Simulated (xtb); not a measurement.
# Ge₂N₂H₂Cl₄: geometry relaxation (part 1 of 2)

- system: Ge₂N₂H₂Cl₄ (cyclo-(Cl2GeNH)2)
- method: GFN2-xTB, ALPB solvent methanol (xtb 6.7.1 later snapshot)

The geometry was optimised with GFN2-xTB.

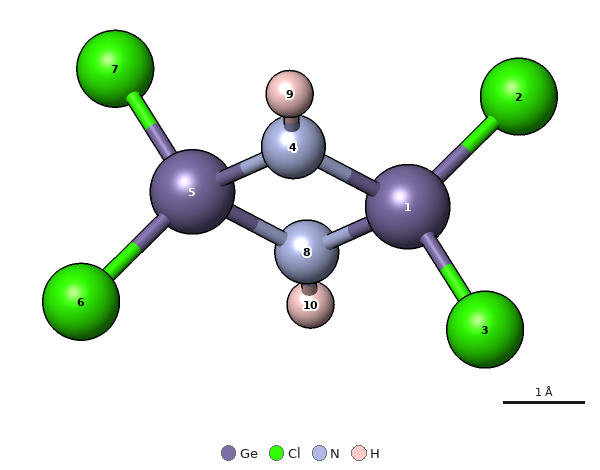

*The input geometry (ball-and-stick view, seen at a tilt; atoms are numbered from 1 in the order of the input). Sticks mark near contacts.*

Input file (mol.xyz):
```
10

Ge     1.325895    -0.189875     0.150606
Cl     2.666194    -0.457365    -1.431202
Cl     2.308568    -0.254799     1.994472
N      0.179372     1.231548    -0.026982
Ge    -1.325904     0.189840    -0.150414
Cl    -2.668147     0.457510     1.429598
Cl    -2.306247     0.254673    -1.995620
N     -0.179516    -1.231440     0.028827
H      0.339335     2.206357    -0.205715
H     -0.339550    -2.206440     0.206449
```

File detailed.inp:
```
$gbsa
   gbsagrid=tight
$end
```

Machine: 1 thread of Arm Neoverse V1, 24 GiB of memory available, shared host.

Command:
```bash
xtb mol.xyz --opt --gfn 2 --input detailed.inp --alpb methanol > out.txt 2> xtb.err
```

The program's output:
```
* xtb version 6.7.1
   ID    Z sym.   atoms
    1   32 Ge     1, 5
    2   17 Cl     2, 3, 6, 7
    3    7 N      4, 8
    4    1 H      9, 10

           -------------------------------------------------
          |                Calculation Setup                |
           -------------------------------------------------

          program call               : xtb mol.xyz --opt --gfn 2 --input detailed.inp --alpb methanol
          coordinate file            : mol.xyz
          omp threads                :                     1

           -------------------------------------------------
          |                 G F N 2 - x T B                 |
           -------------------------------------------------

      * Hamiltonian:
        H0-scaling (s, p, d)           1.850000    2.230000    2.230000
        zeta-weighting                 0.500000
      * Dispersion:
        s8                             2.700000
        a1                             0.520000
        a2                             5.000000
        s9                             5.000000
      * Repulsion:
        kExp                           1.500000    1.000000
        rExp                           1.000000
      * Coulomb:
        alpha                          2.000000
        third order                    shell-resolved
        anisotropic                    true
        a3                             3.000000
        a5                             4.000000
        cn-shift                       1.200000
        cn-exp                         4.000000
        max-rad                        5.000000

      * Solvation model:               ALPB
        Solvent                        methanol
        Parameter file                 internal GFN2-xTB/ALPB
        Dielectric constant                3.2700E+01
        Reference state                gsolv [1 M gas/solution]
        Free energy shift                  3.9449E-03 Eh       2.4755E+00 kcal/mol
        Temperature                        2.9815E+02 K
        Density                            7.9200E-01 kg/L
        Solvent mass                       3.2040E+01 g/mol
        Interaction kernel             P16
        Born radius scaling (c1)           1.6600E+00
        Born radii integrator          GBOBC
        Born offset                        0.0000E+00 a0       0.0000E+00 AA
        H-bond correction              true
        Ion screening                  false
        Surface tension                    1.0000E-05 Eh       1.5569E+01 dyn/cm
        Grid points                               974 per atom

          ...................................................
          :                      SETUP                      :
          :.................................................:
          :  # basis functions                  70          :
          :  # atomic orbitals                  64          :
          :  # shells                           24          :
          :  # electrons                        48          :
          :  max. iterations                   250          :
          :  Hamiltonian                  GFN2-xTB          :
          :  restarted?                      false          :
          :  GBSA solvation                   true          :
          :  PC potential                    false          :
          :  electronic temp.          300.0000000     K    :
          :  accuracy                    1.0000000          :
          :  -> integral cutoff          0.2500000E+02      :
          :  -> integral neglect         0.1000000E-07      :
          :  -> SCF convergence          0.1000000E-05 Eh   :
          :  -> wf. convergence          0.1000000E-03 e    :
          :  Broyden damping             0.4000000          :
          :  net charge                          0          :
          :  unpaired electrons                  0          :
          ...................................................

 iter      E             dE          RMSdq      gap      omega  full diag
   1    -27.8327758 -0.278328E+02  0.197E+01    3.38       0.0  T
   2    -27.3106687  0.522107E+00  0.104E+01    6.58       1.0  T
   3    -28.5731798 -0.126251E+01  0.115E+01    3.71       1.0  T
   4    -29.2009468 -0.627767E+00  0.167E+00    3.92       1.0  T
   5    -29.2296397 -0.286929E-01  0.704E-01    4.19       1.0  T
   6    -29.2301105 -0.470798E-03  0.327E-01    4.14       1.0  T
   7    -29.2301949 -0.844512E-04  0.111E-01    4.12       1.0  T
   8    -29.2302079 -0.129693E-04  0.453E-02    4.11       1.0  T
   9    -29.2302099 -0.199451E-05  0.327E-02    4.11       1.0  T
  10    -29.2302133 -0.341368E-05  0.206E-02    4.11       1.5  T
  11    -29.2302146 -0.133993E-05  0.218E-03    4.11      14.5  T
  12    -29.2302146 -0.908437E-08  0.112E-03    4.11      28.1  T
  13    -29.2302146 -0.275510E-08  0.455E-04    4.11      69.4  T
  14    -29.2302146 -0.251276E-09  0.271E-04    4.11     116.8  T

   *** convergence criteria satisfied after 14 iterations ***

         #    Occupation            Energy/Eh            Energy/eV
      -------------------------------------------------------------
         1        2.0000           -1.0785500             -29.3488
       ...           ...                  ...                  ...
        18        2.0000           -0.4655630             -12.6686
        19        2.0000           -0.4583197             -12.4715
        20        2.0000           -0.4572302             -12.4419
        21        2.0000           -0.4567616             -12.4291
        22        2.0000           -0.4561663             -12.4129
        23        2.0000           -0.4237340             -11.5304
        24        2.0000           -0.4100235             -11.1573 (HOMO)
        25                         -0.2590042              -7.0479 (LUMO)
        26                         -0.2234118              -6.0793
        27                         -0.1634407              -4.4474
        28                         -0.0975491              -2.6544
        29                         -0.0824246              -2.2429
       ...                                ...                  ...
        64                          2.3251499              63.2706
      -------------------------------------------------------------
                  HL-Gap            0.1510193 Eh            4.1094 eV
             Fermi-level           -0.3345138 Eh           -9.1026 eV

 SCC (total)                   0 d,  0 h,  0 min,  0.018 sec
 SCC setup                      ...        0 min,  0.000 sec (  2.319%)
 Dispersion                     ...        0 min,  0.000 sec (  0.232%)
 classical contributions        ...        0 min,  0.000 sec (  0.042%)
 integral evaluation            ...        0 min,  0.002 sec ( 13.585%)
 iterations                     ...        0 min,  0.010 sec ( 58.737%)
 molecular gradient             ...        0 min,  0.004 sec ( 24.304%)
 printout                       ...        0 min,  0.000 sec (  0.706%)

         :::::::::::::::::::::::::::::::::::::::::::::::::::::
         ::                     SUMMARY                     ::
         :::::::::::::::::::::::::::::::::::::::::::::::::::::
         :: total energy             -29.152573301792 Eh    ::
         :: w/o Gsasa/hb/shift       -29.141866751479 Eh    ::
         :: gradient norm              0.002374720198 Eh/a0 ::
         :: HOMO-LUMO gap              4.109445115663 eV    ::
         ::.................................................::
         :: SCC energy               -29.230173370883 Eh    ::
         :: -> isotropic ES            0.012327699686 Eh    ::
         :: -> anisotropic ES         -0.004467365988 Eh    ::
         :: -> anisotropic XC          0.004002765819 Eh    ::
         :: -> dispersion             -0.014405717779 Eh    ::
         :: -> Gsolv                  -0.011684703656 Eh    ::
         ::    -> Gelec               -0.000978153343 Eh    ::
         ::    -> Gsasa               -0.012174300444 Eh    ::
         ::    -> Ghb                 -0.002477169685 Eh    ::
         ::    -> Gshift               0.003944919816 Eh    ::
         :: repulsion energy           0.077600069091 Eh    ::
         :: add. restraining           0.000000000000 Eh    ::
         :: total charge               0.000000000000 e     ::
         :::::::::::::::::::::::::::::::::::::::::::::::::::::

      -----------------------------------------------------------
     |                   =====================                   |
     |                        A N C O P T                        |
     |                   =====================                   |
     |               Approximate Normal Coordinate               |
     |                Rational Function Optimizer                |
      -----------------------------------------------------------

          ...................................................
          :                      SETUP                      :
          :.................................................:
          :   optimization level            normal          :
          :   max. optcycles                   200          :
          :   ANC micro-cycles                  20          :
          :   degrees of freedom                24          :
          :.................................................:
          :   RF solver                   davidson          :
          :   write xtbopt.log                true          :
          :   linear?                        false          :
          :   energy convergence         0.5000000E-05 Eh   :
          :   grad. convergence          0.1000000E-02 Eh/α :
          :   maximum RF displ.          1.0000000          :
          :   Hlow (freq-cutoff)         0.1000000E-01      :
          :   Hmax (freq-cutoff)         5.0000000          :
          :   S6 in model hess.         20.0000000          :
          ...................................................

generating ANC from exact Hessian ...
Using Lindh-Hessian (1995)
 Shifting diagonal of input Hessian by    9.4366835747727029E-003
 Lowest  eigenvalues of input Hessian
    0.000000    0.000000    0.000000    0.000000    0.000000    0.000000
    0.010000    0.012127    0.014092    0.014339    0.015043    0.015682
    0.017364    0.020995    0.022763    0.062808    0.066850    0.079731
 Highest eigenvalues
    0.431955    0.562780    0.779616    0.993223    1.399285    1.406214

........................................................................
.............................. CYCLE    1 ..............................
........................................................................

 iter      E             dE          RMSdq      gap      omega  full diag
   1    -29.2302146 -0.292302E+02  0.172E-04    4.11       0.0  T
   2    -29.2302146  0.712319E-11  0.667E-05    4.11     473.8  T
   3    -29.2302146  0.255618E-10  0.111E-04    4.11     285.7  T
     SCC iter.                  ...        0 min,  0.003 sec
     gradient                   ...        0 min,  0.004 sec
 * total energy  :   -29.1525733 Eh     change       -0.9458745E-10 Eh
   gradient norm :     0.0023746 Eh/α   predicted     0.0000000E+00 (-100.00%)
   displ. norm   :     0.0219830 α      lambda       -0.3965083E-04
   maximum displ.:     0.0137957 α      in ANC's #14, #3, #10, ...

........................................................................
.............................. CYCLE    2 ..............................
........................................................................

 iter      E             dE          RMSdq      gap      omega  full diag
   1    -29.2295776 -0.292296E+02  0.114E-01    4.09       0.0  T
   2    -29.2295802 -0.264033E-05  0.648E-02    4.11       1.0  T
   3    -29.2295703  0.991661E-05  0.238E-02    4.10       1.3  T
   4    -29.2295766 -0.634386E-05  0.340E-02    4.11       1.0  T
   5    -29.2295817 -0.512656E-05  0.826E-03    4.11       3.8  T
   6    -29.2295819 -0.122817E-06  0.269E-03    4.11      11.7  T
   7    -29.2295819 -0.323222E-07  0.162E-03    4.11      19.5  T
   8    -29.2295819 -0.878002E-08  0.424E-04    4.11      74.6  T
   9    -29.2295819 -0.796980E-09  0.131E-04    4.11     240.8  T
     SCC iter.                  ...        0 min,  0.007 sec
     gradient                   ...        0 min,  0.004 sec
 * total energy  :   -29.1525920 Eh     change       -0.1868319E-04 Eh
   gradient norm :     0.0006095 Eh/α   predicted    -0.1983443E-04 (   6.16%)
   displ. norm   :     0.0092519 α      lambda       -0.2602428E-05
   maximum displ.:     0.0068079 α      in ANC's #10, #3, #14, ...

........................................................................
.............................. CYCLE    3 ..............................
........................................................................

 iter      E             dE          RMSdq      gap      omega  full diag
   1    -29.2293382 -0.292293E+02  0.486E-02    4.09       0.0  T
   2    -29.2293381  0.524811E-07  0.247E-02    4.09       1.3  T
   3    -29.2293357  0.244077E-05  0.214E-02    4.09       1.5  T
   4    -29.2293385 -0.277218E-05  0.260E-03    4.09      12.2  T
   5    -29.2293384  0.849450E-08  0.216E-03    4.09      14.6  T
   6    -29.2293385 -0.867469E-08  0.129E-03    4.09      24.5  T
   7    -29.2293385 -0.620378E-08  0.992E-04    4.09      31.9  T
   8    -29.2293385 -0.242636E-08  0.654E-05    4.09     483.7  T
     SCC iter.                  ...        0 min,  0.006 sec
     gradient                   ...        0 min,  0.004 sec
 * total energy  :   -29.1525930 Eh     change       -0.9928783E-06 Eh
   gradient norm :     0.0004414 Eh/α   predicted    -0.1303384E-05 (  31.27%)
   displ. norm   :     0.0048673 α      lambda       -0.7927891E-06
   maximum displ.:     0.0036141 α      in ANC's #3, #10, #12, ...

   *** GEOMETRY OPTIMIZATION CONVERGED AFTER 3 ITERATIONS ***

------------------------------------------------------------------------
 total energy gain   :        -0.0000197 Eh       -0.0123 kcal/mol
 total RMSD          :         0.0062963 a0        0.0033 Å
 total power (kW/mol):        -0.0172199 (step)   -1.3795 (real)
------------------------------------------------------------------------

 ANCopt (total)                0 d,  0 h,  0 min,  0.037 sec
 optimizer setup                ...        0 min,  0.000 sec (  0.125%)
 model hessian                  ...        0 min,  0.000 sec (  0.963%)
 ANC generation                 ...        0 min,  0.000 sec (  0.347%)
 coordinate transformation      ...        0 min,  0.000 sec (  0.037%)
 single point calculation       ...        0 min,  0.036 sec ( 96.940%)
 optimization log               ...        0 min,  0.000 sec (  0.600%)
 hessian update                 ...        0 min,  0.000 sec (  0.033%)
 rational function              ...        0 min,  0.000 sec (  0.652%)

================
 final structure:
================
10
 xtb: 6.7.1
Ge           1.32470376799452       -0.18955298031781        0.15040381905539
Cl           2.67036892833115       -0.45757914722789       -1.43177894184076
Cl           2.31149132140490       -0.25600885476169        1.99631664475544
N            0.17968336336133        1.23449691834925       -0.02666177333321
Ge          -1.32471766451185        0.18959336639780       -0.15020658775792
Cl          -2.67170940855502        0.45768385119461        1.43072006643275
Cl          -2.30995288657516        0.25579549975885       -1.99705517815762
N           -0.17980535075361       -1.23434372956408        0.02808840874266
H            0.33979602989232        2.20970814900853       -0.20754458752463
H           -0.33985810058857       -2.20978407283756        0.20773712962790

 Bond Distances (Angstroems)
```

Run time: the xtb run behind this (10 atoms in its input) took 0.09 s of wall time on one thread of Arm Neoverse V1. The machine was shared, so the time is rough.
